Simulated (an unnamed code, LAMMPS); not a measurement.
# Charge trapping in glassy 64SiO2-36Na2O (mol %) (84 atoms), part 3 of 4

Does an extra electron or hole in glassy 64SiO2-36Na2O (mol %) (84 atoms) stay spread out, or do the atoms trap it?

unnamed code; Kohn-Sham DFT, PBE, PAW (set soft_2), plane waves.

The cell: 18 Si, 20 Na and 46 O. The quench rate of 10 K/ps is orders of magnitude faster than experiment. The network of bonds at the start is that of the classical potential that made the cell. Only the Γ point is sampled, in a cell whose shortest periodic width is 10 Å.

So far. Step 6 (An extra electron, atoms relaxed): The relaxation converged after 3 steps, 0.0110 eV below its start, with a largest force component of 0.028 eV/Å. Step 6 (An extra electron, atoms relaxed): An extra electron, atoms relaxed: the energy stands 7.08 eV above that of the reference, with a moment of 0.80 μB.

**7. An extra electron, levels at the relaxed geometry**

A single point at the new geometry gives levels and spin density.

The input, input.yaml:

```yaml
crystal:
  lattice:
    - [10.36549, 0.0, 0.0]
    - [0.0, 10.36549, 0.0]
    - [0.0, 0.0, 10.36549]
  atoms:
    - { symbol: Si, position: [0.3362, 0.65848, 0.01142] }
    - { symbol: Si, position: [0.18723, 0.23162, 0.52826] }
    - { symbol: Si, position: [0.22607, 0.36714, 0.27426] }
    - { symbol: Si, position: [0.4986, 0.24395, 0.5414] }
    - { symbol: Si, position: [0.42141, 0.38993, 0.91076] }
    - { symbol: Si, position: [0.8031, 0.18464, 0.04491] }
    [... 72 atom lines left out ...]
    - { symbol: O, position: [0.8882, 0.23939, 0.52121] }
    - { symbol: O, position: [0.26522, 0.49925, 0.34014] }
    - { symbol: O, position: [0.1658, 0.55022, 0.77522] }
    - { symbol: O, position: [0.50774, 0.40264, 0.56215] }
    - { symbol: O, position: [0.79886, 0.03324, 0.0006] }
    - { symbol: O, position: [0.71391, 0.52756, 0.66234] }
total_charge: -1
kpoints:
  mp_grid: { grid: [1, 1, 1] }
hamiltonian:
  xc: pbe
scf:
  occupations: { method: fermi_dirac, width: 0.01 }
  lower_state_search: "off"
output:
  forces: true
  stress: true
  populations: intrinsic
  dos:
    method: { smearing: { sigma: 0.15 } }
    de: 0.1
    projected: { site_lists: { Na: [Na], O: [O], Si: [Si] } }
  eigenvalues: true
  write_density: true
  write_potential: true
  volumetric_format: npy
magnetization:
  spin_polarized: true
  initial_magnetization: 1
```

Run with:

```
> dft run input.yaml --threads 4 --pin off --max-ram 8192MiB --backend cpu --events-out ev --progress --plain --runs-dir out
```

Numbers of over 12 decimals in the logs are rounded to 6 here.

Log:

```text
[...]
Crystal: 84 atoms, lattice volume = 1113.703 Å³
Basis set: ecut = 420 eV, 21879 PW (Γ), exchange–correlation on 144×144×144 points (8 copies of the dense FFT grid, shifted against one another)
Bands: 349, of which v1, the nominal top of the filled ones, is band 265 counted from 1 (264 counted from 0)
Symmetry: 1 space group operations
[...]
k-points: 1
[...]
Starting moments: Σ|m| = 1 μB on 84 of 84 sites
[...]
SCF iter   1: F=—  HF=-67403.657375 eV  |F-HF|=—  |Δ(HF+E_count)|=         —  Δρ=4.66e-2 (↑4.55e-2 ↓4.66e-2)  dr2=1.28e2  dr2_m=1.95e-2  M=1.000 μB ∫|m|=1.006 μB  β_m=1.00  ethr=3.10e-3  ⟨swp⟩=6.0  Hψ=2854  notcnv=0  defer=40
[...]
SCF iter   2: F=—  HF=-67375.018136 eV  |F-HF|=—  |Δ(HF+E_count)|=         —  Δρ=2.78e-2 (↑2.76e-2 ↓2.78e-2)  dr2=5.32e1  dr2_m=1.31e-3  M=1.000 μB ∫|m|=1.036 μB  β_m=0.30  ethr=3.10e-3  ⟨swp⟩=2.0  Hψ=1308  notcnv=0  defer=154
[...]
SCF iter   8: F=—  HF=-67355.288697 eV  |F-HF|=—  |Δ(HF+E_count)|=   5.94e-3  Δρ=3.57e-4 (↑3.57e-4 ↓3.08e-4)  dr2=2.48e-3  dr2_m=4.21e-4  M=0.837 μB ∫|m|=0.859 μB  β_m=0.30  ethr=2.95e-6  ⟨swp⟩=3.0  Hψ=1101  notcnv=0  defer=152
[...]
SCF iter  10: F=—  HF=-67355.292724 eV  |F-HF|=—  |Δ(HF+E_count)|=   2.57e-3  Δρ=6.77e-5 (↑6.77e-5 ↓4.78e-5)  dr2=1.91e-4  dr2_m=3.60e-6  M=0.828 μB ∫|m|=0.850 μB  β_m=0.68  ethr=2.81e-7  ⟨swp⟩=3.0  Hψ=1030  notcnv=0  defer=152
[...]
SCF iter  16: F=-67355.295193 eV  HF=-67355.295193 eV  |F-HF|=1.49e-8  |Δ(HF+E_count)|=   1.45e-7  Δρ=1.05e-6 (↑1.05e-6 ↓1.00e-6)  dr2=3.39e-8  dr2_m=1.46e-9  M=0.798 μB ∫|m|=0.819 μB  β_m=0.80  ethr=8.18e-12  ⟨swp⟩=7.0  Hψ=4144  notcnv=0
SCF iter  17: F=-67355.295193 eV  HF=-67355.295193 eV  |F-HF|=3.35e-10  |Δ(HF+E_count)|=   1.12e-8  Δρ=3.82e-7 (↑3.82e-7 ↓3.51e-7)  dr2=4.83e-9  dr2_m=2.39e-10  M=0.797 μB ∫|m|=0.818 μB  ethr=6.42e-12  ⟨swp⟩=6.0  Hψ=3521  notcnv=0
SCF 1 converged in 17 iterations: F = -67355.295193 eV  dr2 = 4.83e-9
[...]
SCF converged after 17 iterations
Magnetization: 0.7974 μB (264.8987 up, 264.1013 down)
Absolute magnetization: 0.8198 μB (∫|ρ↑−ρ↓|, with the PAW one-centre terms)
[...]
Per-site moments (μB) at R_I (Å): [(0.000579255, 0.653820), (0.00179573, 0.674059), (0.00107045, 0.653030), (0.00164354, 0.653751), (0.00095056, 0.665502), [...]
Free energy (F): -67355.295193 eV
[...]
Internal energy: -67355.288634 eV  (E = F + TS)
E sigma→0 (E₀):  -67355.291913 eV
Entropy (-TS):   -0.006559 eV (-0.078 meV/atom)
Fermi energy:    7.047175 eV
[...]
Σ components = -67355.295193   (vs F -67355.295193, Δ=0.00e0)
--- Forces (eV/Å), atoms counted from 1 ---
  atom   1  Si    -0.01059732    -0.00410092    -0.00574660
  atom   2  Si     0.01802988    -0.00400134     0.01406899
  atom   3  Si    -0.00393544    -0.01687475    -0.00850273
  atom   4  Si    -0.00005729    -0.00028560     0.01624012
[...]
atom  84  O     -0.00175958    -0.00936483     0.00580413
  max |Σ_I F_I| component: 1.23e-4 eV/Å
--- Stress (GPa, compression-positive) ---
        2.118584       0.586829       0.250778
        0.586829       1.375802      -1.226708
        0.250779      -1.226708       0.264582
  P = ⅓ Tr σ = 1.2530 GPa (12.530 kbar)
--- Band table (eV) ---
[...]
--- intrinsic populations: 84 sites ---
  site symbol       q [e]    m [muB]
     0     Si      2.3574     0.0017
     1     Si      2.3071     0.0081
     2     Si      2.3516     0.0044
[...]
83      O      7.0638     0.0048
  spilling = 0.000000 (of n_electrons = 529.000000)
```

The job ended after 17 s (4 threads of AMD EPYC 9R45, shared host; peak memory 2.3 GiB).

An extra electron, levels at the relaxed geometry: the energy stands 7.08 eV above that of the reference, with a moment of 0.80 μB.

The levels nearest the highest filled one (over half full), pooled over k-points and spins:

```csv
level less the highest filled one (eV),occupation
-3.63,1
-3.56,1
-3.55,1
0,0.899
0.0437,0.101
1.60,0
1.67,0
1.76,0
```

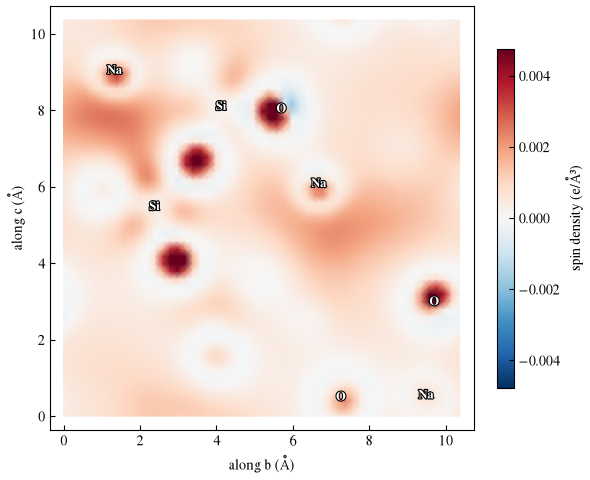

Spin density in the bc plane at fractional x = 0.175, with atoms of Si and Na and O within 0.2 Å of it.

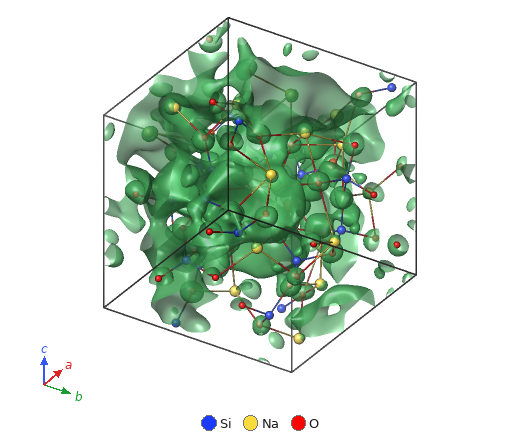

Surfaces of spin density = ±0.001 e/Å³, which hold about 50 % of the integral of its size. The two colours are the two signs. Bonds to atoms that aren't drawn are left out.

**8. Neutral at the geometry of the electron**

The neutral cell at the new geometry gives the energy of that geometry without the charge.

The input, input.yaml:

```yaml
crystal:
  lattice:
    - [10.36549, 0.0, 0.0]
    - [0.0, 10.36549, 0.0]
    - [0.0, 0.0, 10.36549]
  atoms:
    [... the 84 atom lines of step 7 ...]
kpoints:
  mp_grid: { grid: [1, 1, 1] }
hamiltonian:
  xc: pbe
scf:
  occupations: { method: gaussian, width: 0.025 }
output:
  forces: true
  stress: true
  populations: intrinsic
  dos:
    method: { smearing: { sigma: 0.15 } }
    de: 0.1
    projected: { site_lists: { Na: [Na], O: [O], Si: [Si] } }
  eigenvalues: true
```

Log:

```text
[...]
Crystal: 84 atoms, lattice volume = 1113.703 Å³
Basis set: ecut = 420 eV, 21879 PW (Γ), exchange–correlation on 144×144×144 points (8 copies of the dense FFT grid, shifted against one another)
Bands: 348, of which v1, the nominal top of the filled ones, is band 264 counted from 1 (263 counted from 0)
Symmetry: 1 space group operations
[...]
k-points: 1
[...]
SCF iter   1: F=—  HF=-67362.363779 eV  |F-HF|=—  |Δ(HF+E_count)|=         —  Δρ=1.60e-3  dr2=3.32e-2  ethr=1.77e-3  ⟨swp⟩=6.0  Hψ=1446  notcnv=0  defer=22
[...]
SCF iter   9: F=-67362.362573 eV  HF=-67362.362573 eV  |F-HF|=6.91e-9  |Δ(HF+E_count)|=   1.04e-7  Δρ=1.95e-6  dr2=3.59e-8  ethr=1.89e-11  ⟨swp⟩=14.0  Hψ=1792  notcnv=0
SCF 1 converged in 9 iterations: F = -67362.362573 eV  dr2 = 3.59e-8
[...]
SCF converged after 9 iterations
Free energy (F): -67362.362573 eV
[...]
Internal energy: -67362.362573 eV  (E = F + TS)
E sigma→0 (E₀):  -67362.362573 eV
Fermi energy:    5.320792 eV
[...]
--- Forces (eV/Å), atoms counted from 1 ---
  atom   1  Si    -0.02279950    -0.01929266     0.06726254
  atom   2  Si    -0.08033541     0.01635920    -0.13287162
  atom   3  Si    -0.04715850     0.01669824    -0.05488246
  atom   4  Si     0.04279980     0.11909137    -0.01416851
  atom   5  Si     0.03945281     0.09970694     0.03690579
  atom   6  Si     0.08106763    -0.01416925     0.04079378
  atom   7  Si    -0.01768067    -0.01098904     0.04057346
  atom   8  Si    -0.04169858    -0.02449493    -0.04644854
  atom   9  Si     0.03112087    -0.11863116     0.03921227
  atom  10  Si     0.06605421     0.02111153     0.09662013
  atom  11  Si    -0.04814363    -0.06617212    -0.07949335
  atom  12  Si     0.04211948    -0.08277193    -0.02972113
  atom  13  Si     0.01918081    -0.06498103     0.06181709
  atom  14  Si     0.02807997     0.09622466     0.05669797
[...]
atom  83  O     -0.02900626     0.06874272    -0.00400043
  atom  84  O     -0.03085760    -0.04112864     0.01567977
  max |Σ_I F_I| component: 1.70e-4 eV/Å
--- Stress (GPa, compression-positive) ---
        2.039912       0.618621       0.268223
        0.618621       1.253687      -1.280124
        0.268223      -1.280124       0.093961
  P = ⅓ Tr σ = 1.1292 GPa (11.292 kbar)
--- Band table (eV) ---
[...]
--- intrinsic populations: 84 sites ---
  site symbol       q [e]
     0     Si      2.3533
     1     Si      2.2978
     2     Si      2.3443
[...]
83      O      7.0590
  spilling = -0.000000 (of n_electrons = 528.000000)
```

Run time: 5.5 s. Hardware: 4 threads; peak memory 1.4 GiB.

Neutral at the geometry of the electron: the energy stands 0.00965 eV above that of the reference.

**9. An extra hole, atoms held**

The electron count changes by one with the atoms held: a vertical process, on a uniform background, with spin and a narrow Fermi–Dirac smearing. Its energy against the neutral cell hangs on the program's zero of potential.

Changes to input.yaml since step 8:

```diff
@@ -6,3 +6,4 @@
   atoms:
-    [... the 84 atom lines of step 7 ...]
+    [... the 84 atom lines of step 4 ...]
+total_charge: 1
 kpoints:
@@ -12,3 +13,4 @@
 scf:
-  occupations: { method: gaussian, width: 0.025 }
+  occupations: { method: fermi_dirac, width: 0.01 }
+  lower_state_search: "off"
 output:
@@ -22 +24,7 @@
   eigenvalues: true
+  write_density: true
+  write_potential: true
+  volumetric_format: npy
+magnetization:
+  spin_polarized: true
+  initial_magnetization: 1
```

Log:

```text
[...]
Crystal: 84 atoms, lattice volume = 1113.703 Å³
Basis set: ecut = 420 eV, 21879 PW (Γ), exchange–correlation on 144×144×144 points (8 copies of the dense FFT grid, shifted against one another)
Bands: 348, of which v1, the nominal top of the filled ones, is band 264 counted from 1 (263 counted from 0)
Symmetry: 1 space group operations
[...]
k-points: 1
[...]
Starting moments: Σ|m| = 1 μB on 84 of 84 sites
[...]
SCF iter   1: F=—  HF=-67419.960125 eV  |F-HF|=—  |Δ(HF+E_count)|=         —  Δρ=5.25e-2 (↑4.93e-2 ↓5.25e-2)  dr2=1.47e2  dr2_m=7.12e-1  M=1.000 μB ∫|m|=1.058 μB  β_m=1.00  ethr=3.10e-3  ⟨swp⟩=7.0  Hψ=2864  notcnv=0  defer=40
[...]
SCF iter   2: F=—  HF=-67386.418822 eV  |F-HF|=—  |Δ(HF+E_count)|=         —  Δρ=3.24e-2 (↑2.95e-2 ↓3.24e-2)  dr2=6.03e1  dr2_m=5.67e-1  M=0.313 μB ∫|m|=0.469 μB  β_m=0.30  ethr=3.10e-3  ⟨swp⟩=2.0  Hψ=1298  notcnv=0  defer=160
[...]
spin=Collinear: Kerker preconditioning applied to the charge; magnetization (m = ρ↑ − ρ↓) channel mixes plain (no charge-response kernel on spin).
SCF iter   3: F=—  HF=-67379.634685 eV  |F-HF|=—  |Δ(HF+E_count)|=    6.78e0  Δρ=2.24e-2 (↑2.17e-2 ↓2.24e-2)  dr2=4.01e1  dr2_m=1.35e-1  M=0.999 μB ∫|m|=1.075 μB  β_m=0.30  ethr=3.10e-3  ⟨swp⟩=2.0  Hψ=810  notcnv=0  defer=160
SCF iter   4: F=—  HF=-67372.788606 eV  |F-HF|=—  |Δ(HF+E_count)|=    6.85e0  Δρ=1.56e-2 (↑1.23e-2 ↓1.56e-2)  dr2=2.20e1  dr2_m=2.69e-1  M=0.381 μB ∫|m|=0.530 μB  β_m=0.30  ethr=3.10e-3  ⟨swp⟩=2.0  Hψ=1032  notcnv=0  defer=160
[...]
SCF iter  15: F=—  HF=-67365.723228 eV  |F-HF|=—  |Δ(HF+E_count)|=   3.50e-2  Δρ=3.96e-3 (↑2.13e-3 ↓3.96e-3)  dr2=4.55e-1  dr2_m=4.24e-2  M=0.995 μB ∫|m|=1.094 μB  β_m=0.30  ethr=2.00e-4  ⟨swp⟩=2.0  Hψ=556  notcnv=0  defer=154
[...]
spin-set hold released at iteration 15 (site moments' squared step at or under half its running peak, from the soft ceiling on): the magnetisation degrees of freedom join the quasi-Newton model from the next iteration; the mixer history was flushed
SCF iter  16: F=—  HF=-67365.723349 eV  |F-HF|=—  |Δ(HF+E_count)|=   1.22e-4  Δρ=5.74e-3 (↑1.56e-3 ↓5.74e-3)  dr2=6.27e-1  dr2_m=9.93e-2  M=0.997 μB ∫|m|=1.115 μB  β_m=0.28  ethr=8.63e-5  ⟨swp⟩=2.0  Hψ=849  notcnv=0  defer=154
SCF iter  17: F=—  HF=-67365.725094 eV  |F-HF|=—  |Δ(HF+E_count)|=   1.74e-3  Δρ=3.49e-3 (↑1.45e-3 ↓3.49e-3)  dr2=3.18e-1  dr2_m=3.46e-2  M=0.998 μB ∫|m|=1.103 μB  β_m=0.27  ethr=8.63e-5  ⟨swp⟩=1.5  Hψ=820  notcnv=0  defer=154
[...]
SCF iter  53: F=-67365.694622 eV  HF=-67365.694622 eV  |F-HF|=6.77e-9  |Δ(HF+E_count)|=  8.73e-10  Δρ=6.30e-7 (↑1.31e-7 ↓6.30e-7)  dr2=8.79e-9  dr2_m=1.07e-9  M=0.999 μB ∫|m|=1.100 μB  β_m=0.46  ethr=2.36e-12  ⟨swp⟩=4.5  Hψ=2937  notcnv=0
SCF iter  54: F=-67365.694622 eV  HF=-67365.694622 eV  |F-HF|=2.44e-9  |Δ(HF+E_count)|=  2.91e-11  Δρ=3.86e-7 (↑5.94e-8 ↓3.86e-7)  dr2=3.05e-9  dr2_m=4.03e-10  M=0.999 μB ∫|m|=1.100 μB  ethr=1.67e-12  ⟨swp⟩=5.0  Hψ=2787  notcnv=0
SCF 1 converged in 54 iterations: F = -67365.694622 eV  dr2 = 3.05e-9
[...]
SCF converged after 54 iterations
Magnetization: 0.9993 μB (263.9997 up, 263.0003 down)
Absolute magnetization: 1.1014 μB (∫|ρ↑−ρ↓|, with the PAW one-centre terms)
[...]
Per-site moments (μB) at R_I (Å): [(-0.000323021, 0.653414), (-7.838049778048132e-6, 0.673008), (-1.8228974451056212e-5, 0.652842), (-9.45092835615948e-6, 0.653415), (-5.3424735642771775e-6, 0.664626), [...]
Free energy (F): -67365.694622 eV
[...]
Internal energy: -67365.679632 eV  (E = F + TS)
E sigma→0 (E₀):  -67365.687127 eV
Entropy (-TS):   -0.014990 eV (-0.178 meV/atom)
Fermi energy:    3.183707 eV
[...]
Σ components = -67365.694622   (vs F -67365.694622, Δ=0.00e0)
--- Forces (eV/Å), atoms counted from 1 ---
  atom   1  Si     0.04377597    -0.32087081    -0.05135560
  atom   2  Si     0.28103579     0.11912858     0.04761657
  atom   3  Si     0.01203436    -0.30845107    -0.22275725
  atom   4  Si    -0.05246872    -0.02944813    -0.02723137
[...]
atom  84  O      0.11502549     0.07275796    -0.05105617
  max |Σ_I F_I| component: 1.33e-4 eV/Å
--- Stress (GPa, compression-positive) ---
        2.698477       0.608934       0.255248
        0.608935       2.122457      -1.301285
        0.255249      -1.301286       0.948201
  P = ⅓ Tr σ = 1.9230 GPa (19.230 kbar)
--- Band table (eV) ---
[...]
--- intrinsic populations: 84 sites ---
  site symbol       q [e]    m [muB]
     0     Si      2.3428    -0.0030
     1     Si      2.2907    -0.0003
     2     Si      2.3354    -0.0011
[...]
83      O      7.0589     0.0009
  spilling = 0.000000 (of n_electrons = 527.000000)
```

The job ended after 31 s (4 threads; peak memory 2.3 GiB; 2 min of CPU time).

An extra hole, atoms held: the energy stands 3.32 eV below that of the reference, with a moment of 1.00 μB.

The levels nearest the highest filled one (over half full), pooled over k-points and spins:

```
level less the highest filled one (eV)  occupation
                               -0.0669           1
                               -0.0313       0.988
                               -0.0114       0.918
                                     0       0.782
                                0.0207       0.312
                                  4.00           0
                                  4.01           0
                                  5.67           0
```

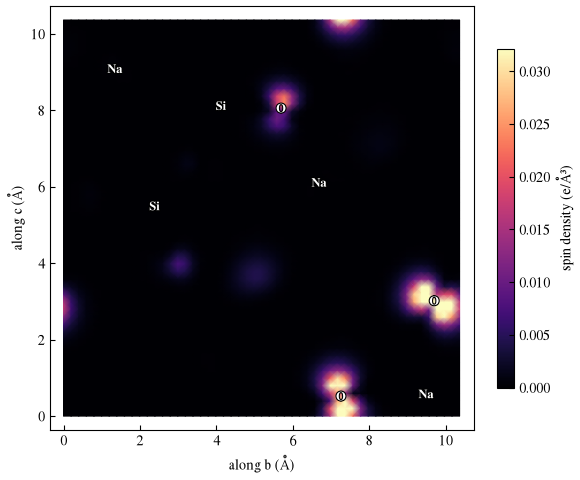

Spin density in the bc plane at fractional x = 0.175, with atoms of Si and Na and O within 0.2 Å of it.

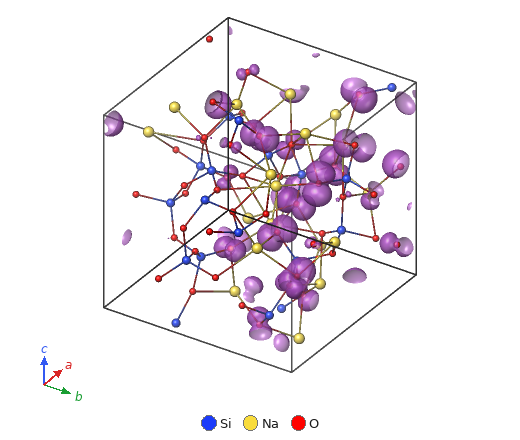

Surface of spin density = 0.0084 e/Å³, which holds about 70 % of the integral of its size. Bonds to atoms that aren't drawn are left out.

**10. An extra hole, atoms relaxed**

The atoms now respond to the charge; the energy gained comes from screening by the atoms, from trapping if the charge localises, and from any strain left in the reference.

Input and log are left out; they have the form of those shown for this kind of step.

Wall time 2.3 min (4 threads of AMD EPYC 9R45, shared host); peak memory 2.3 GiB.

The relaxation converged after 16 steps, 0.205 eV below its start, with a largest force component of 0.040 eV/Å.

An extra hole, atoms relaxed: the energy stands 3.53 eV below that of the reference, with a moment of 1.00 μB.

[end of part 3 of 4]

[Logs are printed without paths, hosts, clocks, repeated set-up lines and the standing remarks that a program may print on its own settings, such as how far it seeks lower states.]

[Hosts, paths, dates, database ids (printed as entryN), source tags and the programs' standing remarks are cut or masked in the printed files.]
